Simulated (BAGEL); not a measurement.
# SiCl (SMILES [Si]Cl): CASPT2(11,8)/aug-cc-pVTZ (density fitting with cc-pvqz-jkfit)

Aim: the vertical doublet–quartet gap of SiCl at CASPT2(11,8)/aug-cc-pVTZ (density fitting with cc-pvqz-jkfit), from 2 runs. 

The results are computed with BAGEL 1.2.2.

6 further runs of the same task are left out: 2 that didn't finish, 4 set aside as unsound or not needed.

## Step 1: Starting point

The species is SiCl (2 atoms), meant as a doublet with charge 0. As SMILES, `[Si]Cl`. Geometry: relaxed at PBE0-D4/def2-TZVP.

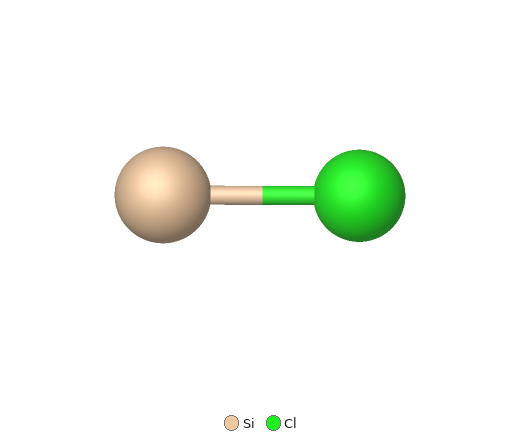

The structure, seen from a chosen angle (silicon light orange, chlorine green).

## Step 2: The energy at CASPT2(11,8)/aug-cc-pVTZ (density fitting with cc-pvqz-jkfit)

Input file calc.json:

```json
{ "bagel" : [

{
  "title" : "molecule",
  "basis" : "aug-cc-pvtz.json",
  "df_basis" : "cc-pvqz-jkfit",
  "angstrom" : true,
  "geometry" : [
    { "atom" : "Si", "xyz" : [       0.881810,      -0.293660,       0.452120 ] },
    { "atom" : "Cl", "xyz" : [      -0.881810,       0.293660,      -0.452120 ] }
  ]
},

{ "title" : "hf", "charge" : 1 },

{ "title" : "casscf", "nstate" : 1, "nact" : 8, "nclosed" : 10, "nspin" : 1, "maxiter" : 200, "natocc" : true },

{ "title" : "print", "file" : "orbitals.molden", "orbitals" : true },

{ "title" : "smith", "method" : "caspt2", "ms" : true, "xms" : true, "sssr" : true, "shift" : 0.0, "ncore" : 10 }

]}
```

The basis set aug-cc-pVTZ is read from a file made from the Basis Set Exchange's data (not shown).

Started as:

```console
BAGEL_NUM_THREADS=1 BAGEL calc.json > calc.out
```

Standard output:

```text
* using 1 threads per process

  ===============================================================
  ===============================================================

  *** Geometry ***

  { "atom" : "Si", "xyz" : [      1.666379,     -0.554937,      0.854383 ] },
  { "atom" : "Cl", "xyz" : [     -1.666379,      0.554937,     -0.854383 ] },

  Number of auxiliary basis functions:      296

  Since a DF basis is specified, we compute 2- and 3-index integrals:
    o Being stored without compression. Storage requirement is 0.024 GB

  Number of basis functions:      100
  Number of electrons      :       31

    * METHOD: MOLECULE                             0.09

  *** RHF ***

  === Nuclear Repulsion ===
    60.9276139950

      * DIIS with orbital gradients will be used.

[... 6 lines left out ...]
    * SCF iteration converged.
[... 1 line left out ...]
    * Permanent dipole moment:
[... 22 lines left out ...]
    * Second-order optimization converged. *
[... 11 lines left out ...]
     * ci vector, state   0, <S^2> = 0.7500
       22222a..    -0.9757469933
       2222.a2.    -0.1597130402
       2222ab.a    -0.0898009956
       2222.a.2    -0.0794589470

    * METHOD: CASSCF                              11.40

    * METHOD: PRINT                                0.02

  === SMITH program ===

    * freezing 10 orbitals

    * Approximate memory requirement for SMITH calulation per MPI process:
      o Storage requirement for T-amplitude, lambda, and residual is 0.01 GB
      o Storage requirement for MO integrals is 0.00 GB
    * Calculating and saving rdm4f

    * Zeroth order energy : state  0       -6.3332748594

    * CASPT2 iteration is performed using redundant basis

      ---- iteration ----

        0    -0.25108574     0.00307979      0.17
        1    -0.25170372     0.00027184      0.18
        2    -0.25171541     0.00003027      0.18
        3    -0.25171550     0.00000292      0.18
        4    -0.25171550     0.00000041      0.17

      -------------------

    * CASPT2 energy : state  0     -748.7322321195
        reference weight              0.9028347301

    * METHOD: SMITH                                1.75

  ===============================================================
```

It took 16 s on 1 thread of Intel Xeon 6975P-C (Granite Rapids), shared host; peak memory 0.14 GiB.

## Step 3: The quartet

Input file caspt2.json:

```json
{ "bagel" : [

{
  "title" : "molecule",
  "basis" : "aug-cc-pvtz.json",
  "df_basis" : "cc-pvqz-jkfit",
  "angstrom" : true,
  "geometry" : [
    { "atom" : "Si", "xyz" : [    0.881810,   -0.293660,    0.452120 ] },
    { "atom" : "Cl", "xyz" : [   -0.881810,    0.293660,   -0.452120 ] }
  ]
},
{ "title" : "hf", "charge" : 1 },
{ "title" : "casscf", "nstate" : 1, "nact" : 8, "nclosed" : 10, "nspin" : 3, "maxiter" : 200, "natocc" : true },
{ "title" : "print", "file" : "orbitals.molden", "orbitals" : true },
{ "title" : "smith", "method" : "caspt2", "ms" : true, "xms" : true, "sssr" : true, "shift" : 0.0, "ncore" : 10 }

]}
```

The basis set aug-cc-pVTZ is read from a file made from the Basis Set Exchange's data (not shown).

Started as:

```console
BAGEL_NUM_THREADS=1 BAGEL caspt2.json > caspt2.out
```

Standard output:

```text
* using 1 threads per process

  ===============================================================
  ===============================================================

  *** Geometry ***

  { "atom" : "Si", "xyz" : [      1.666379,     -0.554937,      0.854383 ] },
  { "atom" : "Cl", "xyz" : [     -1.666379,      0.554937,     -0.854383 ] },

  Number of auxiliary basis functions:      296

  Since a DF basis is specified, we compute 2- and 3-index integrals:
    o Being stored without compression. Storage requirement is 0.024 GB

  Number of basis functions:      100
  Number of electrons      :       31

    * METHOD: MOLECULE                             0.11

  *** RHF ***

  === Nuclear Repulsion ===
    60.9276139950

      * DIIS with orbital gradients will be used.

[... 6 lines left out ...]
    * SCF iteration converged.
[... 1 line left out ...]
    * Permanent dipole moment:
[... 22 lines left out ...]
    * Second-order optimization converged. *
[... 11 lines left out ...]
     * ci vector, state   0, <S^2> = 3.7500
       2222aaa.     0.9929411858
       222.aaa2     0.0755200683

    * METHOD: CASSCF                               9.75

    * METHOD: PRINT                                0.01

  === SMITH program ===

    * freezing 10 orbitals

    * Approximate memory requirement for SMITH calulation per MPI process:
      o Storage requirement for T-amplitude, lambda, and residual is 0.01 GB
      o Storage requirement for MO integrals is 0.00 GB
    * Calculating and saving rdm4f

    * Zeroth order energy : state  0       -5.9396430119

    * CASPT2 iteration is performed using redundant basis

      ---- iteration ----

        0    -0.23298336     0.00423772      0.29
        1    -0.23373692     0.00040133      0.28
        2    -0.23375591     0.00004837      0.25
        3    -0.23375616     0.00000740      0.25
        4    -0.23375617     0.00000123      0.28
        5    -0.23375617     0.00000016      0.28

      -------------------

    * CASPT2 energy : state  0     -748.6260916877
        reference weight              0.9071196707

    * METHOD: SMITH                                2.63

  ===============================================================
```

It took 15 s on 1 thread of Intel Xeon 6975P-C (Granite Rapids), shared host; peak memory 0.14 GiB.

## Step 4: Results

Level: CASPT2(11,8)/aug-cc-pVTZ (density fitting with cc-pvqz-jkfit), 10 core orbitals frozen.

| quantity | value |
| --- | --- |
| doublet: total energy | -748.73223 Eh |
| quartet: total energy | -748.62609 Eh |
| vertical energy of the quartet above the doublet | 2.888 eV |

**Reading.** At this shape the quartet lies 2.89 eV (67 kcal/mol) above the doublet.
